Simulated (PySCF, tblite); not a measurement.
# C₃H₃F₃O₂: Lewis adducts, part 3 of 3

tblite 0.8.0 and PySCF 2.14.0. Atoms count from 0. The steps go on from the part before.

### Step 15. Optimising the geometry with GFN2-xTB

This step treats C4H6F3O2−, `C[C@]([O-])(O)CC(F)(F)F`.

The job: settings as JSON, then the geometry in Å.

```
{"job": {"kind": "relax", "xc": "GFN2-xTB", "basis": "xTB"}, "charge": -1, "multiplicity": 1}
O      1.698400    -0.772500    -0.373200
C      0.999900    -0.233200     0.452100
O      1.471100     0.030300     1.710700
C     -0.432500     0.196100     0.310400
C     -0.976800     0.084200    -1.064100
F     -0.283400     0.827600    -1.942700
F     -2.236800     0.547700    -1.105600
F     -0.984600    -1.155200    -1.523600
H      2.381500    -0.272900     1.761500
H     -0.556200     1.213700     0.689300
H     -1.057900    -0.451300     0.980700
C      0.654000    -1.630400     1.040200
H      0.978700    -2.419900     0.355100
H      1.178100    -1.781900     2.008600
H     -0.443400    -1.695200     1.192400
```

The program printed:

```text
step      E/eV     max force
  0    -924.68912   12.391
  1    -927.66206    5.539
  2    -928.55228    3.223
  3    -929.03976    1.283
  4    -929.25458    1.890
  5    -929.49984    1.409
  6    -929.60228    0.646
  7    -929.65638    0.763
  8    -929.69518    0.665
  9    -929.72594    0.613
 10    -929.74728    0.378
 11    -929.76907    0.395
 12    -929.79191    0.440
 13    -929.81373    0.460
 14    -929.82932    0.306
 15    -929.83853    0.260
 16    -929.84653    0.266
 17    -929.85680    0.331
 18    -929.86564    0.223
 19    -929.87054    0.175
 20    -929.87377    0.183
 21    -929.87716    0.252
 22    -929.88020    0.321
 23    -929.88463    0.186
 24    -929.89149    0.180
 25    -929.89675    0.289
 26    -929.90226    0.309
 27    -929.90768    0.199
 28    -929.91269    0.203
 29    -929.91154    0.709
 30    -929.92017    0.209
 31    -929.92423    0.146
 32    -929.93348    0.171
 33    -929.93574    0.219
 34    -929.94013    0.183
 35    -929.94243    0.150
 36    -929.94509    0.120
 37    -929.94727    0.114
 38    -929.94918    0.092
 39    -929.95047    0.132
 40    -929.95046    0.358
 41    -929.95290    0.125
 42    -929.95446    0.114
 43    -929.95791    0.117
 44    -929.95891    0.093
 45    -929.95959    0.091
 46    -929.96125    0.076
 47    -929.96257    0.120
 48    -929.96441    0.141
 49    -929.96590    0.109
 50    -929.96745    0.109
 51    -929.96905    0.111
 52    -929.97082    0.120
 53    -929.97268    0.174
 54    -929.97456    0.133
 55    -929.97700    0.231
 56    -929.98028    0.253
 57    -929.98676    0.288
 58    -929.99147    0.267
 59    -929.99767    0.237
 60    -930.00054    0.257
 61    -930.00502    0.249
 62    -930.00833    0.172
 63    -930.01416    0.114
 64    -930.01562    0.128
 65    -930.01699    0.103
 66    -930.01790    0.077
 67    -930.01886    0.069
 68    -930.01970    0.060
 69    -930.02039    0.062
 70    -930.02074    0.049
 71    -930.02100    0.071
 72    -930.02134    0.055
 73    -930.02181    0.044
 74    -930.02212    0.051
 75    -930.02243    0.051
 76    -930.02285    0.054
 77    -930.02342    0.070
 78    -930.02414    0.098
 79    -930.02486    0.087
 80    -930.02563    0.101
 81    -930.02640    0.102
 82    -930.02736    0.074
 83    -930.02835    0.089
 84    -930.02958    0.102
 85    -930.03087    0.135
 86    -930.03200    0.094
 87    -930.03268    0.061
 88    -930.03309    0.051
 89    -930.03326    0.049
 90    -930.03347    0.047
 91    -930.03371    0.048
 92    -930.03390    0.040
 93    -930.03409    0.037
 94    -930.03433    0.040
 95    -930.03455    0.043
 96    -930.03469    0.037
 97    -930.03479    0.029
 98    -930.03490    0.025
 99    -930.03503    0.031
100    -930.03515    0.030
101    -930.03524    0.033
102    -930.03535    0.036
103    -930.03548    0.029
104    -930.03561    0.023
105    -930.03568    0.029
106    -930.03572    0.033
107    -930.03575    0.031
108    -930.03579    0.021
109    -930.03582    0.011
110    -930.03585    0.010
111    -930.03586    0.013
112    -930.03588    0.013
113    -930.03590    0.012
114    -930.03592    0.012
115    -930.03594    0.015
116    -930.03599    0.016
117    -930.03606    0.019
118    -930.03616    0.027
119    -930.03627    0.029
120    -930.03638    0.025
121    -930.03647    0.028
122    -930.03660    0.028
123    -930.03681    0.040
124    -930.03712    0.055
125    -930.03752    0.062
126    -930.03797    0.059
127    -930.03806    0.104
128    -930.03843    0.098
129    -930.03889    0.045
130    -930.03925    0.058
131    -930.03980    0.059
132    -930.04037    0.089
133    -930.04072    0.043
134    -930.04098    0.034
135    -930.04132    0.038
136    -930.04143    0.035
137    -930.04162    0.033
138    -930.04176    0.026
139    -930.04186    0.026
140    -930.04192    0.017
141    -930.04195    0.021
142    -930.04198    0.012
143    -930.04201    0.009
```

Step by step: (not every step is listed)

| step | energy from step 0 (eV) | largest force (eV/Å) |
| --- | --- | --- |
| 0 | 0.0000 | 12.3909 |
| 1 | -2.9729 | 5.5394 |
| 2 | -3.8632 | 3.2231 |
| 3 | -4.3506 | 1.2830 |
| 4 | -4.5655 | 1.8899 |
| 5 | -4.8107 | 1.4086 |
| 6 | -4.9132 | 0.6461 |
| 7 | -4.9673 | 0.7634 |
| 8 | -5.0061 | 0.6645 |
| 21 | -5.1880 | 0.2523 |
| 34 | -5.2510 | 0.1834 |
| 47 | -5.2735 | 0.1197 |
| 60 | -5.3114 | 0.2574 |
| 73 | -5.3327 | 0.0443 |
| 86 | -5.3429 | 0.0942 |
| 99 | -5.3459 | 0.0307 |
| 112 | -5.3468 | 0.0135 |
| 125 | -5.3484 | 0.0615 |
| 138 | -5.3526 | 0.0260 |
| 139 | -5.3527 | 0.0257 |
| 140 | -5.3528 | 0.0171 |
| 141 | -5.3528 | 0.0210 |
| 142 | -5.3529 | 0.0119 |
| 143 | -5.3529 | 0.0093 |

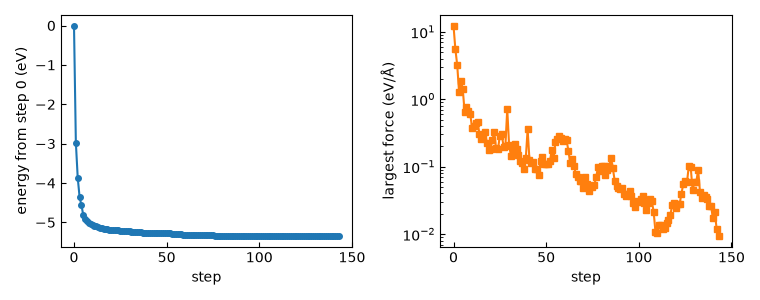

Energy and force, step by step.

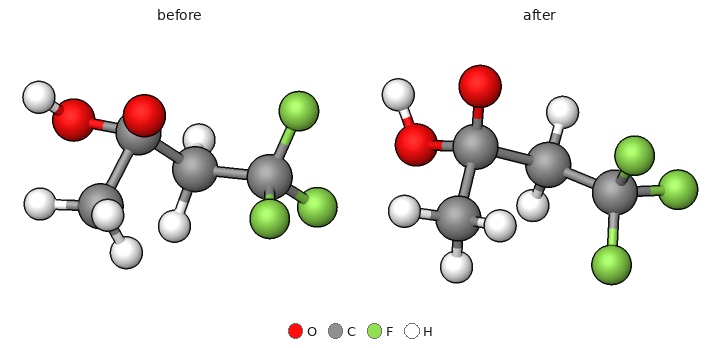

Before and after, at one scale.

Distances of close pairs at the start and the end, largest changes first:

| bond | before (Å) | after (Å) | change (Å) |
| --- | --- | --- | --- |
| C1–C3 | 1.502 | 1.642 | +0.140 |
| C1–O2 | 1.370 | 1.501 | +0.131 |
| O0–C1 | 1.208 | 1.267 | +0.058 |
| C4–F6 | 1.343 | 1.384 | +0.041 |
| C3–H10 | 1.122 | 1.089 | -0.033 |
| C4–F7 | 1.322 | 1.354 | +0.032 |
| C11–H13 | 1.111 | 1.088 | -0.024 |
| C11–H14 | 1.110 | 1.088 | -0.022 |

The next job starts from the end point, and lists it.

### Step 16. Vibrational analysis with GFN2-xTB

The job: settings as JSON, then the geometry in Å.

```
{"job": {"kind": "ir", "xc": "GFN2-xTB", "basis": "xTB"}, "charge": -1, "multiplicity": 1}
O      2.043119    -0.066692     0.019965
C      1.033149    -0.411051     0.702301
O      1.142910     0.002045     2.140938
C     -0.349606     0.373120     0.291016
C     -1.011457    -0.094399    -0.955522
F     -0.226452    -0.272560    -2.022570
F     -1.971468     0.799340    -1.398516
F     -1.712493    -1.244455    -0.817523
H      1.973811     0.487936     2.158681
H     -0.061861     1.414677     0.150169
H     -1.061473     0.291496     1.111090
C      0.694345    -1.929587     0.766983
H      0.555630    -2.313601    -0.240520
H      1.539175    -2.441898     1.221596
H     -0.197238    -2.107300     1.363815
```

The program printed:

```text
mode    cm-1     km/mol
  1      33.6      1.20
  2      77.0      2.41
  3     135.7      1.00
  4     218.7     15.73
  5     228.0     47.39
  6     271.3      8.56
  7     276.6      4.34
  8     296.0     15.99
  9     347.2      0.42
 10     399.5      4.12
 11     458.5     11.25
 12     475.5     11.11
 13     493.5     12.42
 14     553.3     30.69
 15     595.4     38.05
 16     690.7    348.21
 17     728.7     33.37
 18     828.4     50.04
 19     847.7     26.95
 20     893.4    174.36
 21     947.7    299.56
 22     997.8    148.79
 23    1036.3    113.96
 24    1045.3    185.91
 25    1120.8     38.14
 26    1165.5    140.97
 27    1202.5     23.94
 28    1219.2    234.51
 29    1352.3      1.25
 30    1431.5    160.33
 31    1441.8    412.54
 32    1485.0      2.58
 33    1507.2      7.93
 34    3001.8      7.03
 35    3008.0     31.28
 36    3011.0     82.75
 37    3022.8     69.98
 38    3028.4     47.58
 39    3575.3      6.63
ZPE 259.881  H(298)-E 288.476  G(298)-E 169.367 kJ/mol  S 399.49 J/(mol K)
```

The strongest bands and the atoms that carry them (share of the mass-weighted mode):

| cm⁻¹ | km/mol | atoms |
| --- | --- | --- |
| 691 | 348.2 | C1 45 %, O2 17 %, C3 11 % |
| 893 | 174.4 | C4 53 % |
| 948 | 299.6 | C4 30 %, H10 10 %, C1 10 % |
| 998 | 148.8 | H10 28 %, C4 23 % |
| 1045 | 185.9 | C1 29 %, H13 29 %, H14 17 %, C11 17 % |
| 1219 | 234.5 | C4 51 %, C3 22 %, H9 11 % |
| 1432 | 160.3 | H10 33 %, H9 30 %, C1 18 % |
| 1442 | 412.5 | C1 40 %, O0 20 %, H9 14 %, H10 13 % |

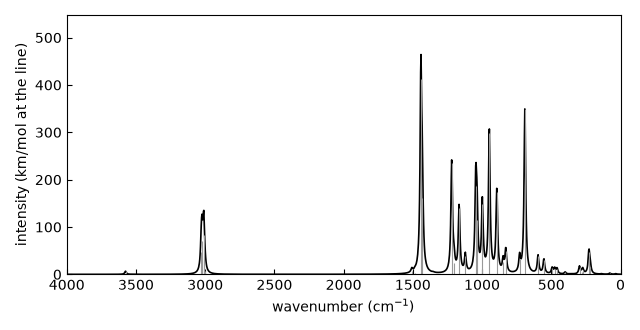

The infrared spectrum from these modes, unscaled. Lines are broadened to a width of 14 cm⁻¹ (Lorentzian).

### Step 17. Optimising the geometry at PBE0-D3(BJ)/ma-def2-SVP

This step treats C4H6F3O2−, `C[C@]([O-])(O)CC(F)(F)F`.

Settings changed since step 16:

```diff
@@ -1,2 +1,2 @@
-{"job": {"kind": "ir", "xc": "GFN2-xTB", "basis": "xTB"}, "charge": -1, "multiplicity": 1}
+{"job": {"xc": "PBE0", "basis": "ma-def2-SVP", "d3": "d3bj", "grid": 1, "kind": "geom"}, "charge": -1, "multiplicity": 1}
 O      2.043119    -0.066692     0.019965
```

The program printed:

```text
step   0  E = -605.02234838  max force = 0.026441
step   1  E = -605.02566510  max force = 0.011164
step   2  E = -605.02573436  max force = 0.007893
step   3  E = -605.02617122  max force = 0.003793
step   4  E = -605.02627043  max force = 0.001004
step   5  E = -605.02631314  max force = 0.000903
step   6  E = -605.02595793  max force = 0.004197
step   7  E = -605.02622223  max force = 0.002521
step   8  E = -605.02631533  max force = 0.001567
step   9  E = -605.02633449  max force = 0.000404
step  10  E = -605.02633376  max force = 0.000094
optimisation converged
```

Wall time 3.3 min (1 thread of Arm Neoverse V1, shared host); peak memory 0.82 GiB.

Along the way: (the energy doesn't fall at every step)

| step | energy from step 0 (eV) | largest force component (eV/Å) |
| --- | --- | --- |
| 0 | 0.0000 | 1.3597 |
| 1 | -0.0903 | 0.5741 |
| 2 | -0.0921 | 0.4059 |
| 3 | -0.1040 | 0.1950 |
| 4 | -0.1067 | 0.0516 |
| 5 | -0.1079 | 0.0464 |
| 6 | -0.0982 | 0.2158 |
| 7 | -0.1054 | 0.1296 |
| 8 | -0.1079 | 0.0806 |
| 9 | -0.1085 | 0.0208 |
| 10 | -0.1084 | 0.0048 |

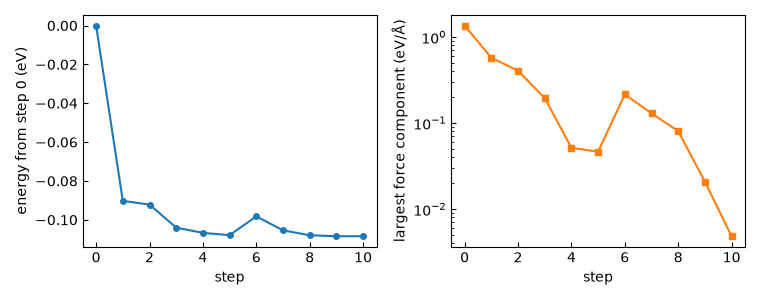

Energy and largest force along the relaxation.

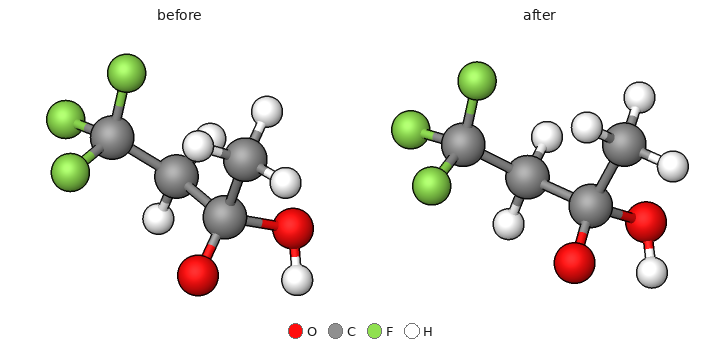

Before and after, at one scale.

Distances of close pairs at the start and the end, largest changes first:

| bond | before (Å) | after (Å) | change (Å) |
| --- | --- | --- | --- |
| C1–C3 | 1.642 | 1.579 | -0.063 |
| O0–C1 | 1.267 | 1.297 | +0.030 |
| C11–H14 | 1.088 | 1.104 | +0.016 |
| C4–F6 | 1.384 | 1.370 | -0.014 |
| C11–H12 | 1.087 | 1.100 | +0.013 |
| C11–H13 | 1.088 | 1.100 | +0.013 |
| C3–H10 | 1.089 | 1.101 | +0.012 |
| C1–C11 | 1.557 | 1.546 | -0.012 |

The end geometry stands in the next job.

| at the end point | value |
| --- | --- |
| point group (found at 0.08 Å tolerance) | C1 |
| rotational constants (GHz, main isotopes) | 2.770, 1.037, 1.019 |

### Step 18. Harmonic vibrations (C4H6F3O2−): PBE0-D3(BJ)/ma-def2-SVP

The job: settings as JSON, then the geometry in Å.

```
{"job": {"xc": "PBE0", "basis": "ma-def2-SVP", "d3": "d3bj", "grid": 2, "kind": "hessian"}, "charge": -1, "multiplicity": 1}
O      2.053865    -0.359203     0.234399
C      0.896585    -0.426993     0.815755
O      0.902859     0.317961     2.116285
C     -0.248105     0.345973     0.049682
C     -0.727126    -0.195736    -1.260167
F      0.224393    -0.406011    -2.172487
F     -1.613299     0.667410    -1.849218
F     -1.410716    -1.358520    -1.143180
H      1.821976     0.612878     2.094293
H      0.162181     1.346325    -0.147373
H     -1.142478     0.458413     0.682584
C      0.445315    -1.856167     1.193394
H      0.380486    -2.484779     0.292657
H      1.219421    -2.272352     1.855484
H     -0.524123    -1.879929     1.720878
```

The program printed:

```text
coarse grid: 13496 points
cycle   1  E = -604.6002103165  dE =  1.208e+00  |g| = 1.288e+00  |ddm| = 4.548e+00
cycle   2  E = -601.3323570084  dE =  3.268e+00  |g| = 3.301e+00  |ddm| = 6.199e+02
cycle   3  E = -604.7478024845  dE = -3.415e+00  |g| = 9.211e-01  |ddm| = 6.197e+02
cycle   4  E = -604.9261010533  dE = -1.783e-01  |g| = 1.461e-01  |ddm| = 1.623e+00
cycle   5  E = -604.9289164325  dE = -2.815e-03  |g| = 1.335e-01  |ddm| = 7.723e-01
cycle   6  E = -604.9321626179  dE = -3.246e-03  |g| = 2.954e-02  |ddm| = 2.186e-01
cycle   7  E = -604.9323149214  dE = -1.523e-04  |g| = 8.469e-03  |ddm| = 6.325e-02
cycle   8  E = -604.9323272748  dE = -1.235e-05  |g| = 2.412e-03  |ddm| = 1.439e-02
cycle   9  E = -604.9323284060  dE = -1.131e-06  |g| = 4.896e-04  |ddm| = 4.680e-03
final grid: 134296 points
cycle  10  E = -605.0263363192  dE = -3.606e-05  |g| = 1.241e-02  |ddm| = 9.865e-02
cycle  11  E = -605.0262943053  dE =  4.201e-05  |g| = 1.947e-02  |ddm| = 4.382e-02
cycle  12  E = -605.0263658966  dE = -7.159e-05  |g| = 1.300e-03  |ddm| = 3.420e-02
cycle  13  E = -605.0263662210  dE = -3.244e-07  |g| = 4.078e-04  |ddm| = 4.841e-03
cycle  14  E = -605.0263662483  dE = -2.734e-08  |g| = 1.581e-04  |ddm| = 1.439e-03
cycle  15  E = -605.0263662534  dE = -5.015e-09  |g| = 3.620e-05  |ddm| = 3.482e-04
cycle  16  E = -605.0263662536  dE = -2.399e-10  |g| = 1.037e-05  |ddm| = 8.096e-05
cycle  17  E = -605.0263662536  dE = -1.978e-11  |g| = 2.488e-06  |ddm| = 3.054e-05
converged SCF energy = -605.0263662536

mode    cm-1
  1      27.5
  2     111.5
  3     158.0
  4     261.0
  5     288.9
  6     296.3
  7     307.2
  8     337.1
  9     390.5
 10     418.5
 11     502.9
 12     521.3
 13     544.7
 14     582.3
 15     671.2
 16     747.9
 17     795.4
 18     865.3
 19     874.9
 20     969.6
 21    1034.4
 22    1067.8
 23    1101.4
 24    1160.1
 25    1171.4
 26    1253.9
 27    1286.8
 28    1330.0
 29    1348.2
 30    1421.5
 31    1436.1
 32    1444.9
 33    1463.8
 34    3031.9
 35    3086.3
 36    3131.0
 37    3157.6
 38    3162.0
 39    3843.7
ZPE 272.777  H(298)-E 299.501  G(298)-E 183.808 kJ/mol  S 388.04 J/(mol K)
```

Run time: 19 min. Hardware: 1 thread of Arm Neoverse V1, shared host; peak memory 3.1 GiB.

Zero-point energy 272.78 kJ/mol (xTB gave 259.88).

### Step 19. Single point (C4H6F3O2−): wB97X-D3(BJ)/ma-def2-SVP

Geometry: PBE0-D3(BJ)/ma-def2-SVP.

Settings changed since step 18:

```diff
@@ -1,2 +1,2 @@
-{"job": {"xc": "PBE0", "basis": "ma-def2-SVP", "d3": "d3bj", "grid": 2, "kind": "hessian"}, "charge": -1, "multiplicity": 1}
+{"job": {"kind": "sp", "xc": "wB97X", "basis": "ma-def2-SVP", "d3": "d3bj", "grid": 2}, "charge": -1, "multiplicity": 1}
 O      2.053865    -0.359203     0.234399
```

The program printed:

```text
coarse grid: 13496 points
cycle   1  E = -605.2929087061  dE =  1.402e+00  |g| = 1.354e+00  |ddm| = 4.403e+00
cycle   2  E = -605.2091875888  dE =  8.372e-02  |g| = 1.596e+00  |ddm| = 7.403e+00
cycle   3  E = -605.6552831287  dE = -4.461e-01  |g| = 1.376e-01  |ddm| = 5.778e+00
cycle   4  E = -605.6582330738  dE = -2.950e-03  |g| = 6.938e-02  |ddm| = 2.530e-01
cycle   5  E = -605.6591482053  dE = -9.151e-04  |g| = 1.711e-02  |ddm| = 1.723e-01
cycle   6  E = -605.6592090954  dE = -6.089e-05  |g| = 3.765e-03  |ddm| = 4.733e-02
cycle   7  E = -605.6592135936  dE = -4.498e-06  |g| = 1.146e-03  |ddm| = 1.854e-02
final grid: 134296 points
cycle   8  E = -605.7649601044  dE = -4.006e-05  |g| = 8.628e-03  |ddm| = 6.215e-02
cycle   9  E = -605.7649589409  dE =  1.164e-06  |g| = 9.209e-03  |ddm| = 1.947e-02
cycle  10  E = -605.7649733081  dE = -1.437e-05  |g| = 4.477e-04  |ddm| = 1.158e-02
cycle  11  E = -605.7649733464  dE = -3.830e-08  |g| = 2.896e-04  |ddm| = 1.124e-03
cycle  12  E = -605.7649733632  dE = -1.675e-08  |g| = 8.512e-05  |ddm| = 1.052e-03
cycle  13  E = -605.7649733649  dE = -1.695e-09  |g| = 2.093e-05  |ddm| = 2.869e-04
converged SCF energy = -605.7649733649
```

Wall time 17 s (1 thread of Arm Neoverse V1, shared host); peak memory 0.95 GiB.

### Step 20. Single point (C₄H₆F₃O₂−): wB97X-D3(BJ)/ma-def2-SVP in dichloromethane

Geometry: PBE0-D3(BJ)/ma-def2-SVP.

Settings changed since step 19:

```diff
@@ -1,2 +1,2 @@
-{"job": {"kind": "sp", "xc": "wB97X", "basis": "ma-def2-SVP", "d3": "d3bj", "grid": 2}, "charge": -1, "multiplicity": 1}
+{"job": {"kind": "sp", "xc": "wB97X", "basis": "ma-def2-SVP", "d3": "d3bj", "grid": 2, "solvent": "dichloromethane"}, "charge": -1, "multiplicity": 1}
 O      2.053865    -0.359203     0.234399
```

The program printed:

```text
final grid: 134296 points
cycle   1  E = -605.8499157222  dE = -2.315e-03  |g| = 3.431e-02  |ddm| = 8.458e-01
cycle   2  E = -605.8500764053  dE = -1.607e-04  |g| = 3.404e-02  |ddm| = 1.613e-01
cycle   3  E = -605.8502932510  dE = -2.168e-04  |g| = 5.283e-03  |ddm| = 5.916e-02
cycle   4  E = -605.8503075590  dE = -1.431e-05  |g| = 2.839e-03  |ddm| = 4.141e-02
cycle   5  E = -605.8503102567  dE = -2.698e-06  |g| = 6.669e-04  |ddm| = 1.456e-02
cycle   6  E = -605.8503103930  dE = -1.363e-07  |g| = 2.549e-04  |ddm| = 3.247e-03
cycle   7  E = -605.8503104129  dE = -1.990e-08  |g| = 6.429e-05  |ddm| = 1.182e-03
cycle   8  E = -605.8503104153  dE = -2.425e-09  |g| = 1.536e-05  |ddm| = 7.443e-04
converged SCF energy = -605.8503104153
```

Run time: 17 s. Hardware: 1 thread of Arm Neoverse V1, shared host; peak memory 1.1 GiB.

### Step 21. Lewis adducts: wB97X-D3(BJ)/ma-def2-SVP

This step combines the energies above: geometries from PBE0-D3(BJ)/ma-def2-SVP, zero-point and thermal terms from PBE0-D3(BJ)/ma-def2-SVP.

The job: settings as JSON, then the geometry in Å.

```
{"job": {"kind": "la", "atoms": [1], "partners": ["H-", "CH3-"], "geom": {"xc": "PBE0", "basis": "ma-def2-SVP", "d3": "d3bj", "grid": 1}, "hess": 1, "level": {"xc": "wB97X", "basis": "ma-def2-SVP", "d3": "d3bj", "solvents": ["dichloromethane"]}}, "charge": 0, "multiplicity": 1}
O      1.682182    -0.766429    -0.367884
C      1.010610    -0.241860     0.475079
O      1.453620     0.037911     1.707467
C     -0.430050     0.181503     0.331001
C     -0.973542     0.088012    -1.075428
F     -0.272428     0.829280    -1.933918
F     -2.237182     0.541839    -1.094563
F     -0.996053    -1.164233    -1.528619
H      2.372533    -0.266019     1.762767
H     -0.546868     1.216415     0.683957
H     -1.050956    -0.447343     0.987612
```

Output (the driver's rows laid out field by field):

```text
Lewis adducts, wB97X-D3(BJ)/ma-def2-SVP // PBE0-D3(BJ)/ma-def2-SVP

row 1
  formula                 C3H4F3O2
  charge                  -1
  multiplicity            1
  smiles                  [O-][C@H](O)CC(F)(F)F
  kept                    yes
  pieces                  1
  point_group             C1
  partner                 H-
  start_atom              1
  bound_to                1 C 1.133
  nearest                 1 C 1.133
  parent_bonds_kept       yes
  electronic              213.27
  enthalpy                197.29
  free_energy             167.08
  solution                dichloromethane 99.1
  partner_charge          0.023

row 2
  formula                 C4H6F3O2
  charge                  -1
  multiplicity            1
  smiles                  C[C@]([O-])(O)CC(F)(F)F
  kept                    yes
  pieces                  1
  point_group             C1
  partner                 CH3-
  start_atom              1
  bound_to                1 C 1.546
  nearest                 1 C 1.546
  parent_bonds_kept       yes
  electronic              281.75
  enthalpy                269.26
  free_energy             220.64
  solution                dichloromethane 188.73
  partner_charge          -0.09
```

It took 47 min on 1 thread of Arm Neoverse V1, shared host; peak memory 0.3 GiB.

Some single points behind these values are not shown above.

Energy given off on binding (kJ/mol, gas phase, 298 K for the thermal columns):

| partner | nearest atom | electronic | enthalpy | free energy |
| --- | --- | --- | --- | --- |
| H- | C1, 1.13 Å | 213.3 | 197.3 | 167.1 |
| CH3- | C1, 1.55 Å | 281.8 | 269.3 | 220.6 |

Enthalpies in a continuum (kJ/mol, same sign): dichloromethane: H- 99.1, CH3- 188.7.

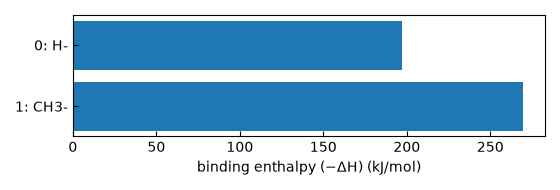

Energy given off on binding, as enthalpies.

### Step 22. Results

This closing draws on all 3 parts.

| quantity | value |
| --- | --- |
| strongest single infrared mode (GFN2-xTB) | 1827 cm⁻¹, 510 km/mol |
| zero-point energy (GFN2-xTB) | 39.9 kcal/mol |
| point group | C1 |
| rotational constants (main isotopes) | 3.98, 1.34, 1.23 GHz |
| potential on the surface of density 0.002 e/bohr³, 1st and 99th percentile | -1.48 V and 2.89 V |
| binding enthalpy (−ΔH), H- (wB97X-D3(BJ)/ma-def2-SVP) | 197.3 kJ/mol |
| binding enthalpy (−ΔH), CH3- (wB97X-D3(BJ)/ma-def2-SVP) | 269.3 kJ/mol |

All 27 modes are real, so the xTB geometry is a minimum. The strongest single mode, at 1827 cm⁻¹, moves mainly C1 and O0. GFN2-xTB is a fitted tight-binding method: band positions and strengths are rough. Its intensities can rank the bands wrongly. Relaxing lowered the energy by 0.025 eV in 9 steps; the close pair that moved most is C1–C3, from 1.523 to 1.508 Å (PBE0/ma-def2-SVP). At wB97X-D3(BJ)/ma-def2-SVP the binding enthalpy (−ΔH) runs from 197.3 kJ/mol (H-) to 269.3 kJ/mol (CH3-).
